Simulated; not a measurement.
# Bi: what a guessed cell relaxes into

Where does this trial cell of Bi go when cell and atoms are let free?

Program: an electronic-structure code. Level of theory: DFT PBE, scalar-relativistic, plane waves, PAW. These are calculated values, not measurements.

2 further runs of the same task are left out: 1 that didn't finish, 1 set aside as unsound or not needed.

**1. Starting point**

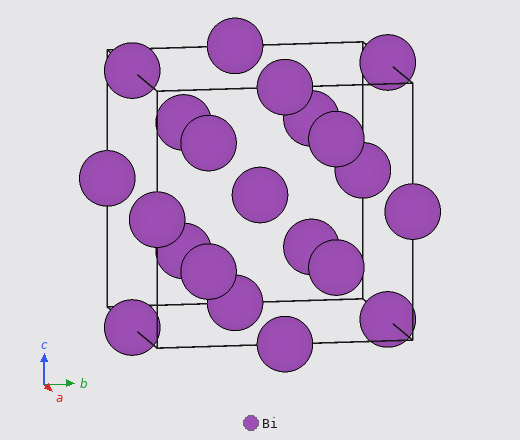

The starting structure, seen slightly off an axis (bismuth purple). The cell drawn here is the conventional one.

As a file:

```xyz
3
Lattice="0.0000 3.6547 3.6547 3.6547 0.0000 3.6547 3.6547 3.6547 0.0000" Properties=species:S:1:pos:R:3 pbc="T T T"
Bi    1.8274    1.8274    1.8274
Bi    5.4821    5.4821    5.4821
Bi    3.6547    3.6547    3.6547
```

A structure generator made this guess: random cell by space group and Wyckoff sites (Fm-3m, No. 225). Lengths come from tabulated atomic sizes and are only a guess.

**2. Probe: one point on a coarse mesh**

Input file input.yaml:

```yaml
crystal:
  lattice:
    - [0.0, 3.65471924, 3.65471924]
    - [3.65471924, 0.0, 3.65471924]
    - [3.65471924, 3.65471924, 0.0]
  atoms:
    - { symbol: Bi, position: [0.25, 0.25, 0.25] }
    - { symbol: Bi, position: [0.75, 0.75, 0.75] }
    - { symbol: Bi, position: [0.5, 0.5, 0.5] }
basis:
  ecutwfc: 420
kpoints:
  mp_grid: { grid: [4, 4, 4] }
hamiltonian:
  xc: pbe
scf:
  occupations: { method: gaussian, width: 0.1 }
  lower_state_search: "off"
output:
  forces: true
  stress: true
  eigenvalues: true
```

Run with:

```
dft run input.yaml --threads 1 --pin off --max-ram 2560MiB --backend cpu --events-out ev --progress --plain --runs-dir out
```

Standard output:

```text
Warning: RAYON_NUM_THREADS=1 ignored (pool sized by the plan → 1); use --threads N
Engine: dft, x86_64-unknown-linux-gnu
Pseudopotentials: kind: paw
Pseudopotential: Bi, paw, valence charge 15, recommended cutoff 420 eV (normal), Bi.paw
Functional definition: PBE
  parameter kappa = 0.804
  parameter beta = 0.06672455060314922
  exchange = pbe_x(kappa = kappa, mu = beta*pi^2/3)
  correlation = pbe_c(beta = beta)
Crystal: 3 atoms, lattice volume = 97.632 Å³
Basis set: ecut = 420 eV, 1917 PW (Γ), exchange–correlation on 72×72×72 points (8 copies of the dense FFT grid, shifted against one another)
Bands: 27, of which v1, the nominal top of the filled ones, is band 23 counted from 1 (22 counted from 0)
Symmetry: 48 space group operations
Space group: Fm-3m (ITA 225), of the structure as read, at distance tolerance 4.6e-5 Å
k-points: 8 of 64
Non-local potential: Bi, projectors of the file, l = 0: 2, l = 1: 2, l = 2: 2, l = 3: 2
PAW form: soft (Blöchl's): semilocal exchange-correlation on the pseudo side does not see the compensation charge
PAW one-centre angular grid: Bi, 590 points (default); XC on 64 Gauss nodes
Initial density: superposition of atomic densities (neutral atoms: chi_scale 0, normalization atom), corrected by the library's trained network
Initial wavefunctions: pseudopotential atomic-orbital guess
Functional: x = pbe(κ = 0.804, μ = 0.2195149727645171), c = pbe(β = 0.06672455060314922)
SCF iter   1: F=—  HF=-37188.613393 eV  |F-HF|=—  |Δ(HF+E_count)|=         —  Δρ=1.07e-3  dr2=1.22e-3  ethr=1.77e-3  ⟨swp⟩=6.8  Hψ=1047  notcnv=0
preconditioner: auto → LDOS  [metal: Δε(μ)=0.061 eV  Ē_g=19.569 eV  σ=0.100 eV  W_gap=0.32  n_scr=14 (ndim 8)  ℏωp=25.2 eV  f_vac=0.040  D(μ)=3.55/eV (n_scr^D=26)  β→1.0]
SCF iter   2: F=—  HF=-37188.613546 eV  |F-HF|=—  |Δ(HF+E_count)|=   1.53e-4  Δρ=4.44e-4  dr2=2.42e-4  ethr=2.71e-6  ⟨swp⟩=2.2  Hψ=462  notcnv=0
SCF iter   3: F=—  HF=-37188.613526 eV  |F-HF|=—  |Δ(HF+E_count)|=   2.00e-5  Δρ=2.48e-4  dr2=6.91e-5  ethr=5.37e-7  ⟨swp⟩=2.0  Hψ=396  notcnv=0
SCF iter   4: F=—  HF=-37188.613516 eV  |F-HF|=—  |Δ(HF+E_count)|=   9.93e-6  Δρ=4.39e-5  dr2=2.97e-6  ethr=1.54e-7  ⟨swp⟩=2.0  Hψ=396  notcnv=0
iter 5 did not close the SCF: its close was put off for the readings that it lacked (scf_convergence_deferred on its scf_iter line)
SCF iter   5: F=-37188.613516 eV  HF=-37188.613516 eV  |F-HF|=3.04e-8  |Δ(HF+E_count)|=   2.07e-8  Δρ=7.82e-6  dr2=8.74e-8  ethr=6.61e-9  ⟨swp⟩=2.1  Hψ=267  notcnv=0
SCF iter   6: F=-37188.613516 eV  HF=-37188.613516 eV  |F-HF|=6.21e-9  |Δ(HF+E_count)|=   9.27e-9  Δρ=2.82e-6  dr2=8.62e-9  ethr=1.94e-10  ⟨swp⟩=4.4  Hψ=980  notcnv=0
SCF 1 converged in 6 iterations: F = -37188.613516 eV  dr2 = 8.62e-9
SCF converged after 6 iterations
Free energy (F): -37188.613516 eV
Harris-Foulkes:  -37188.613516 eV  (|F-HF|=6.21e-9)
Internal energy: -37188.595867 eV  (E = F + TS)
E sigma→0 (E₀):  -37188.604692 eV
Entropy (-TS):   -0.017649 eV (-5.883 meV/atom)
Fermi energy:    11.276170 eV
--- Per-component energies (eV) ---
  E_band       = -279.495617
  E_kinetic    = 911.705072
  E_local      = -4606.909092  (includes V_loc(G=0)·N_el)
  E_nonlocal   = 1679.372303
  E_hartree    = 1514.523825
  E_xc         = -456.765397
  E_vxc        = -436.501203  (∫ρ·V_xc dr)
  E_paw        = -31988.205530  (= ΣΔE_a)
  E_vpaw       = -856.209602  (= ΣTr[D̂ρ^β])
  E_aug_tail   = -0.001315  (compensation charges beyond the density's cutoff)
  E_ewald      = -4242.315734
  E_smearing   = -0.017649  (= −TS)
  E_closure    = 0.000000  (closes the sum)
  Σ components = -37188.613516   (vs F -37188.613516, Δ=0.00e0)
--- Forces (eV/Å), atoms counted from 1 ---
  atom   1  Bi     0.00000000     0.00000000     0.00000000
  atom   2  Bi     0.00000000    -0.00000000     0.00000000
  atom   3  Bi     0.00000000    -0.00000000    -0.00000000
  max |Σ_I F_I| component: 1.16e-17 eV/Å
--- Stress (GPa, compression-positive) ---
        8.445725       0.000000       0.000000
        0.000000       8.445725      -0.000000
        0.000000       0.000000       8.445725
  P = ⅓ Tr σ = 8.4457 GPa (84.457 kbar)
--- Band table (eV; the first three rows and the last of 8) ---
  k-point 0: bands = ["-12.1048", "-12.1048", "-12.1048", "-12.0761", "-12.0761", "-11.8772", "-11.8772", "-11.8772", "-11.8303", "-11.8303", "-11.7544", "-11.7544", "-11.7418", "-11.7418", "-11.7418", "-2.8935", "1.7097", "3.0753", "8.8872", "8.8872", "8.8872", "8.9336", "8.9336", "8.9336", "13.0697", "13.0697", "13.0697"]
  k-point 1: bands = ["-12.1203", "-12.1203", "-12.1047", "-12.0537", "-12.0537", "-11.8638", "-11.8638", "-11.8440", "-11.8305", "-11.8305", "-11.7795", "-11.7791", "-11.7791", "-11.7351", "-11.7351", "-2.4180", "1.0965", "2.2918", "7.9497", "7.9497", "8.1324", "9.7785", "9.7785", "11.5174", "13.1071", "13.1071", "13.1788"]
  k-point 2: bands = ["-12.1348", "-12.1348", "-12.0948", "-12.0273", "-12.0273", "-11.8478", "-11.8478", "-11.8417", "-11.8299", "-11.8299", "-11.8079", "-11.8079", "-11.7961", "-11.7325", "-11.7325", "-1.4814", "-0.2131", "1.8660", "7.6167", "7.6167", "8.5559", "9.7741", "9.7741", "12.1266", "14.1848", "14.1848", "14.5289"]
  k-point 7: bands = ["-12.1430", "-12.1143", "-12.1143", "-12.0291", "-12.0130", "-11.8674", "-11.8674", "-11.8633", "-11.8356", "-11.8261", "-11.7919", "-11.7919", "-11.7626", "-11.7626", "-11.7095", "-0.4104", "0.0339", "0.0339", "5.8795", "8.4265", "8.4265", "9.7130", "12.5384", "13.4676", "13.6066", "14.4772", "14.4772"]
```

Wall time 2.7 s (1 thread of Intel Xeon at 2.50GHz (Skylake/Cascade Lake), shared host); peak memory 0.34 GiB.

From the probe: pressure 8.4 GPa, largest force 0.00 eV/Å, gap on this mesh none (metal). A guess like this is first relaxed loosely on the coarse mesh.

**3. A loose first relaxation**

Changes to input.yaml since step 2:

```diff
@@ -22 +22,6 @@
   eigenvalues: true
+relax:
+  adjacent_minimum: "off"
+  f_tol: 0.04
+  max_steps: 70
+  cell: { stress_tol: 0.4 }
```

Run with:

```
dft run input.yaml --threads 1 --pin off --max-ram 2560MiB --backend cpu --events-out ev --progress --plain --runs-dir out
```

Standard output:

```text
Warning: RAYON_NUM_THREADS=1 ignored (pool sized by the plan → 1); use --threads N
[... 8 set-up lines as earlier in the session ...]
Crystal: 3 atoms, lattice volume = 97.632 Å³
Basis set: ecut = 420 eV, 1917 PW (Γ), exchange–correlation on 72×72×72 points (8 copies of the dense FFT grid, shifted against one another)
Bands: 27, of which v1, the nominal top of the filled ones, is band 23 counted from 1 (22 counted from 0)
[... 2 set-up lines as earlier in the session ...]
k-points: 8 of 64
[... 6 set-up lines as earlier in the session ...]
SCF iter   1: F=—  HF=-37188.613393 eV  |F-HF|=—  |Δ(HF+E_count)|=         —  Δρ=1.07e-3  dr2=1.22e-3  ethr=1.77e-3  ⟨swp⟩=6.8  Hψ=1047  notcnv=0
preconditioner: auto → LDOS  [metal: Δε(μ)=0.061 eV  Ē_g=19.569 eV  σ=0.100 eV  W_gap=0.32  n_scr=14 (ndim 8)  ℏωp=25.2 eV  f_vac=0.040  D(μ)=3.55/eV (n_scr^D=26)  β→1.0]
SCF iter   2: F=—  HF=-37188.613546 eV  |F-HF|=—  |Δ(HF+E_count)|=   1.53e-4  Δρ=4.44e-4  dr2=2.42e-4  ethr=2.71e-6  ⟨swp⟩=2.2  Hψ=462  notcnv=0
SCF iter   3: F=—  HF=-37188.613526 eV  |F-HF|=—  |Δ(HF+E_count)|=   2.00e-5  Δρ=2.48e-4  dr2=6.91e-5  ethr=5.37e-7  ⟨swp⟩=2.0  Hψ=396  notcnv=0
SCF iter   4: F=—  HF=-37188.613516 eV  |F-HF|=—  |Δ(HF+E_count)|=   9.93e-6  Δρ=4.39e-5  dr2=2.97e-6  ethr=1.54e-7  ⟨swp⟩=2.0  Hψ=396  notcnv=0
iter 5 did not close the SCF: its close was put off for the readings that it lacked (scf_convergence_deferred on its scf_iter line)
SCF iter   5: F=-37188.613516 eV  HF=-37188.613516 eV  |F-HF|=3.04e-8  |Δ(HF+E_count)|=   2.07e-8  Δρ=7.82e-6  dr2=8.74e-8  ethr=6.61e-9  ⟨swp⟩=2.1  Hψ=267  notcnv=0
SCF iter   6: F=-37188.613516 eV  HF=-37188.613516 eV  |F-HF|=6.21e-9  |Δ(HF+E_count)|=   9.27e-9  Δρ=2.82e-6  dr2=8.62e-9  ethr=1.94e-10  ⟨swp⟩=4.4  Hψ=980  notcnv=0
SCF 1 converged in 6 iterations: F = -37188.613516 eV  dr2 = 8.62e-9
relax step   1: F+E_penalty+E_count = -37188.61351644 eV  Δ(F+E_penalty+E_count) = +0.000e0 eV  max|allowed force component| = 1.542e-18 eV/Å  Δτ_max = 0.0000 Å  P = +8.446 GPa  Ω = 97.632 Å³  (6 SCF iters, dr2 threshold 1.00e-7 eV, accepted)
Crystal: 3 atoms, lattice volume = 112.618 Å³
Basis set: ecut = 420 eV, 2229 PW (Γ), exchange–correlation on 72×72×72 points (8 copies of the dense FFT grid, shifted against one another)
Initial density: handed on by an earlier stage of this run
Initial wavefunctions: those handed on with the density
iter 1 solved again at ethr=7.58e-6 eV; its pass at ethr=3.10e-3 eV (dr2=3.41e-3 eV) is discarded
SCF iter   1: F=—  HF=-37188.967659 eV  |F-HF|=—  |Δ(HF+E_count)|=         —  Δρ=1.49e-3  dr2=3.12e-3  ethr=7.58e-6  ⟨swp⟩=2.0  Hψ=1469  notcnv=0
preconditioner: auto → LDOS  [metal: Δε(μ)=0.060 eV  Ē_g=19.096 eV  σ=0.100 eV  W_gap=0.32  n_scr=26 (ndim 8)  ℏωp=23.5 eV  f_vac=0.065  D(μ)=3.51/eV (n_scr^D=26)  β→1.0]
SCF iter   2: F=—  HF=-37188.967300 eV  |F-HF|=—  |Δ(HF+E_count)|=   3.59e-4  Δρ=4.58e-4  dr2=4.99e-4  ethr=6.94e-6  ⟨swp⟩=1.9  Hψ=235  notcnv=0
SCF iter   3: F=—  HF=-37188.967290 eV  |F-HF|=—  |Δ(HF+E_count)|=   9.90e-6  Δρ=2.94e-4  dr2=8.49e-5  ethr=1.11e-6  ⟨swp⟩=2.0  Hψ=399  notcnv=0
SCF iter   4: F=—  HF=-37188.967272 eV  |F-HF|=—  |Δ(HF+E_count)|=   1.83e-5  Δρ=7.10e-5  dr2=8.84e-6  ethr=1.89e-7  ⟨swp⟩=2.0  Hψ=375  notcnv=0
SCF iter   5: F=-37188.967271 eV  HF=-37188.967270 eV  |F-HF|=3.20e-7  |Δ(HF+E_count)|=   1.37e-6  Δρ=1.13e-5  dr2=2.32e-7  ethr=6.67e-10  ⟨swp⟩=5.8  Hψ=1215  notcnv=0
SCF 2 converged in 5 iterations: F = -37188.967271 eV  dr2 = 2.32e-7
relax step   2: F+E_penalty+E_count = -37188.96727079 eV  Δ(F+E_penalty+E_count) = -3.538e-1 eV  max|allowed force component| = 8.250e-17 eV/Å  Δτ_max = 0.0000 Å  P = +0.194 GPa  Ω = 112.618 Å³  energy of the carried Pulay correction = -2.857e-3 eV  (5 SCF iters, dr2 threshold 3.00e-7 eV, accepted)
Basis set: ecut = 420 eV, 2229 PW (Γ), exchange–correlation on 80×80×80 points (8 copies of the dense FFT grid, shifted against one another)
Initial wavefunctions: pseudopotential atomic-orbital guess (no wavefunctions were taken with the density)
iter 1 solved again at ethr=1.60e-7 eV; its pass at ethr=3.10e-3 eV (dr2=7.19e-5 eV) is discarded
SCF iter   1: F=—  HF=-37188.951029 eV  |F-HF|=—  |Δ(HF+E_count)|=         —  Δρ=9.89e-4  dr2=6.45e-5  ethr=1.60e-7  ⟨swp⟩=3.2  Hψ=1692  notcnv=0
preconditioner: auto → LDOS  [metal: Δε(μ)=0.068 eV  Ē_g=19.101 eV  σ=0.100 eV  W_gap=0.36  n_scr=26 (ndim 8)  ℏωp=23.5 eV  f_vac=0.061  D(μ)=3.45/eV (n_scr^D=26)  β→1.0]
SCF iter   2: F=—  HF=-37188.969542 eV  |F-HF|=—  |Δ(HF+E_count)|=   1.85e-2  Δρ=6.42e-5  dr2=1.34e-5  ethr=1.43e-7  ⟨swp⟩=2.9  Hψ=298  notcnv=0
SCF iter   3: F=—  HF=-37188.969537 eV  |F-HF|=—  |Δ(HF+E_count)|=   5.33e-6  Δρ=4.31e-5  dr2=4.91e-6  ethr=2.98e-8  ⟨swp⟩=1.9  Hψ=241  notcnv=0
SCF iter   4: F=—  HF=-37188.969556 eV  |F-HF|=—  |Δ(HF+E_count)|=   1.90e-5  Δρ=2.29e-5  dr2=4.26e-7  ethr=1.09e-8  ⟨swp⟩=2.6  Hψ=405  notcnv=0
SCF iter   5: F=—  HF=-37188.969532 eV  |F-HF|=—  |Δ(HF+E_count)|=   2.36e-5  Δρ=3.25e-6  dr2=1.14e-8  ethr=9.47e-10  ⟨swp⟩=2.0  Hψ=392  notcnv=0
SCF iter   6: F=-37188.969532 eV  HF=-37188.969532 eV  |F-HF|=1.89e-10  |Δ(HF+E_count)|=   5.26e-8  Δρ=7.32e-7  dr2=1.07e-9  ethr=4.27e-12  ⟨swp⟩=5.9  Hψ=925  notcnv=0
SCF 3 converged in 6 iterations: F = -37188.969532 eV  dr2 = 1.07e-9
relax step   3: F+E_penalty+E_count = -37188.96953216 eV  Δ(F+E_penalty+E_count) = -2.261e-3 eV  max|allowed force component| = 6.014e-17 eV/Å  Δτ_max = 0.0000 Å  P = +0.188 GPa  Ω = 112.618 Å³  stress off target by 1.88e-1 GPa  SCF on the basis re-selected at this cell (its energy is not comparable with the rows above)  (6 SCF iters)
basis re-selected at this cell: Δ(F+E_penalty+E_count) = -2.261e-3 eV, ΔP = -0.006 GPa vs the last step (what re-selecting the basis moved, of the pressure what is left beyond the Pulay correction that the steps carried, after the strain that the cell walked since its last selection, with what the two solves' SCF thresholds leave and, on support functions, any second-order correction that the steps lacked; it is no measure of the basis error at this ecutwfc). The dense FFT grid was sized anew with the basis: this SCF ran on 40×40×40 points, the steps before it on 36×36×36, so part of this shift can come from that change (see relax.cell in the input reference). This SCF's stress stands 1.88e-1 GPa from its target on what of the cell is left free (relax.cell.stress_tol is 4.00e-1 GPa) and its largest allowed force component is 6.01e-17 eV/Å (relax.f_tol is 4.00e-2 eV/Å): within both
SCF converged after 6 iterations
Free energy (F): -37188.969532 eV
Harris-Foulkes:  -37188.969532 eV  (|F-HF|=1.89e-10)
Internal energy: -37188.952107 eV  (E = F + TS)
E sigma→0 (E₀):  -37188.960820 eV
Entropy (-TS):   -0.017425 eV (-5.808 meV/atom)
Fermi energy:    9.176831 eV
--- Per-component energies (eV) ---
  E_band       = -365.752508
  E_kinetic    = 904.959727
  E_local      = -4911.193523  (includes V_loc(G=0)·N_el)
  E_nonlocal   = 1679.106990
  E_hartree    = 1625.185928
  E_xc         = -453.352113
  E_vxc        = -431.875389  (∫ρ·V_xc dr)
  E_paw        = -31988.541504  (= ΣΔE_a)
  E_vpaw       = -857.123004  (= ΣTr[D̂ρ^β])
  E_aug_tail   = -0.001299  (compensation charges beyond the density's cutoff)
  E_ewald      = -4045.116313
  E_smearing   = -0.017425  (= −TS)
  E_closure    = -0.000000  (closes the sum)
  Σ components = -37188.969532   (vs F -37188.969532, Δ=0.00e0)
--- Forces (eV/Å), atoms counted from 1 ---
  atom   1  Bi     0.00000000     0.00000000     0.00000000
  atom   2  Bi    -0.00000000    -0.00000000    -0.00000000
  atom   3  Bi     0.00000000    -0.00000000     0.00000000
  max |Σ_I F_I| component: 1.39e-17 eV/Å
--- Stress (GPa, compression-positive) ---
        0.188221      -0.000000      -0.000000
       -0.000000       0.188221      -0.000000
       -0.000000      -0.000000       0.188221
  P = ⅓ Tr σ = 0.1882 GPa (1.882 kbar)
--- Band table (eV; the first three rows and the last of 8) ---
  k-point 0: bands = ["-14.0340", "-14.0340", "-14.0340", "-14.0123", "-14.0123", "-13.8669", "-13.8669", "-13.8669", "-13.8464", "-13.8464", "-13.7940", "-13.7940", "-13.7889", "-13.7889", "-13.7889", "-4.0383", "-0.5151", "0.5523", "7.1468", "7.1468", "7.1468", "7.1505", "7.1505", "7.1505", "10.9081", "10.9081", "10.9081"]
  k-point 1: bands = ["-14.0428", "-14.0428", "-14.0322", "-14.0008", "-14.0008", "-13.8596", "-13.8596", "-13.8482", "-13.8443", "-13.8443", "-13.8112", "-13.8088", "-13.8088", "-13.7850", "-13.7850", "-3.6458", "-0.9192", "-0.0024", "6.3167", "6.3167", "6.3304", "7.9140", "7.9140", "9.3676", "10.8029", "10.9518", "10.9518"]
  k-point 2: bands = ["-14.0513", "-14.0513", "-14.0255", "-13.9879", "-13.9879", "-13.8504", "-13.8504", "-13.8475", "-13.8386", "-13.8386", "-13.8281", "-13.8281", "-13.8205", "-13.7839", "-13.7839", "-2.8985", "-1.8401", "-0.3606", "6.0258", "6.0258", "6.6292", "7.9428", "7.9428", "9.6152", "11.7692", "11.7692", "12.0491"]
  k-point 7: bands = ["-14.0568", "-14.0373", "-14.0373", "-13.9885", "-13.9806", "-13.8612", "-13.8612", "-13.8592", "-13.8461", "-13.8387", "-13.8159", "-13.8159", "-13.8021", "-13.8021", "-13.7702", "-2.0349", "-1.6927", "-1.6927", "4.5692", "6.5926", "6.5926", "7.6687", "10.5379", "10.9604", "11.1055", "11.8780", "11.8780"]
--- Relaxed structure (2 steps of the walk, 2 accepted, 1 SCFs on fresh bases) ---
  F+E_penalty+E_count = -37188.96953216 eV   max|allowed force component| = 6.014e-17 eV/Å   (the final SCF, on the basis selected at the relaxed cell)
  cell:  # Å, volume = 112.6180 Å³
    - [-1.0955049870725517e-33, 3.83288680295, 3.83288680295]
    - [3.83288680295, 5.09537203289559e-35, 3.83288680295]
    - [3.83288680295, 3.83288680295, 4.331066227961251e-34]
  atoms:
    - { symbol: Bi, position: [0.25, 0.25, 0.25] }
    - { symbol: Bi, position: [0.75, 0.75, 0.75] }
    - { symbol: Bi, position: [0.5, 0.5, 0.5] }
```

Run time: 10 s. Hardware: 1 thread of Intel Xeon at 2.50GHz (Skylake/Cascade Lake), shared host; peak memory 0.38 GiB.

The steps of the relaxation:

```csv
step,E - E(step 1) (eV/cell),largest force component (eV/Å),pressure (GPa),volume (Å³)
1,0.0000,0.0000,8.45,97.63
2,-0.3538,0.0000,0.19,112.62
3,-0.3560,0.0000,0.19,112.62
```

Step 1 is the start. Step 3 repeats the geometry before it on a plane-wave basis chosen anew for that cell, so its energy need not be comparable with the rows above.

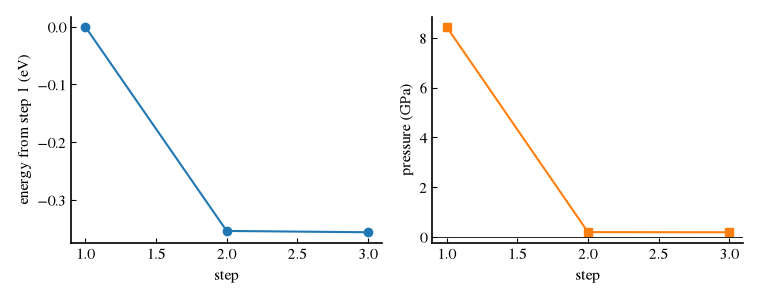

Energy and pressure along the relaxation.

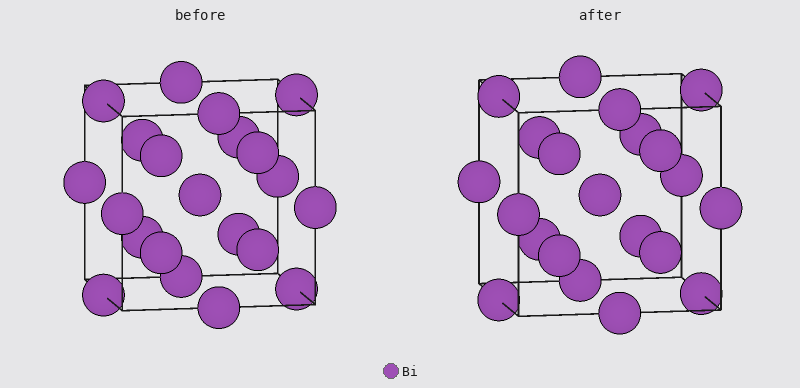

Before and after, at one scale.

Lengths and angles in the start's conventional setting:

|  | before | after | change |
| --- | --- | --- | --- |
| a (Å) | 7.309 | 7.666 | +4.9 % |
| b (Å) | 7.309 | 7.666 | +4.9 % |
| c (Å) | 7.309 | 7.666 | +4.9 % |
| volume (Å³/atom) | 32.54 | 37.54 | +15.3 % |
| shortest distance (Å) | 3.165 | 3.319 | +4.9 % |
| space group (0.01 Å) | Fm-3m | Fm-3m | same |

Forces and stress were held to the start's 48 operations: a distortion of lower symmetry was not tested.

(Continued in part 2 of 2.)
